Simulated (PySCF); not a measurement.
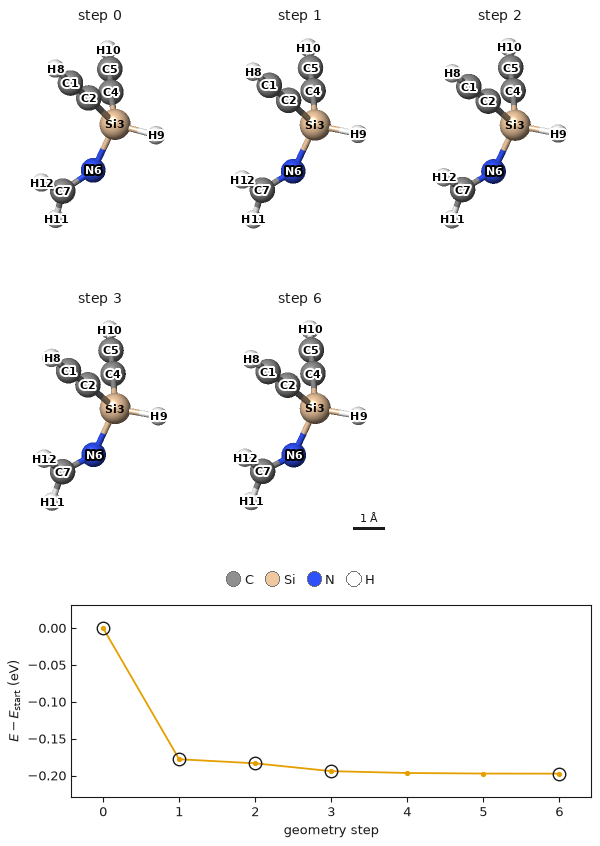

Frames of a relaxation of C5H5NSi, marked on the history of the run. The picture is a ball-and-stick view, seen from a free direction.

The start comes from GFN2-xTB. Its atoms were then displaced at random by about 0.01 Å.

All numbers below come from PySCF, PBE0-D3(BJ)/def2-SVP geometry optimisation, gas phase. 

Question: What happens along the run?

Answer: The largest moves after the best rigid fit, 0.32 Å, are those of H11 and H12. By element the largest moves are H 0.32 Å, C 0.20 Å, Si 0.11 Å, N 0.08 Å. Some distances before and after: Si3–H9 1.436 → 1.485 Å, C1–C2 1.185 → 1.218 Å, C7–H11 1.073 → 1.106 Å, C5–H10 1.056 → 1.076 Å. Bond angles that change, for instance: Si3–N6–C7 135.4° → 125.4°, C4–Si3–N6 103.1° → 108.3°, C4–Si3–H9 115.0° → 110.0°. The energy falls by 0.197 eV in 6 geometry steps. Cost: 48 s on 1 thread of Arm Neoverse V1, on a shared host. From step 0 to 1: H11 moves most (0.14 Å), energy −0.178 eV. From step 1 to 2: H11 moves most (0.10 Å), energy −0.006 eV. From step 2 to 3: H12 moves most (0.06 Å), energy −0.011 eV. From step 3 to 6: H atoms move most (0.05 Å), energy −0.003 eV.

```tsv
step	E − E(0), eV
0	0.0000
1	-0.1778
2	-0.1834
3	-0.1940
4	-0.1965
5	-0.1972
6	-0.1974
```
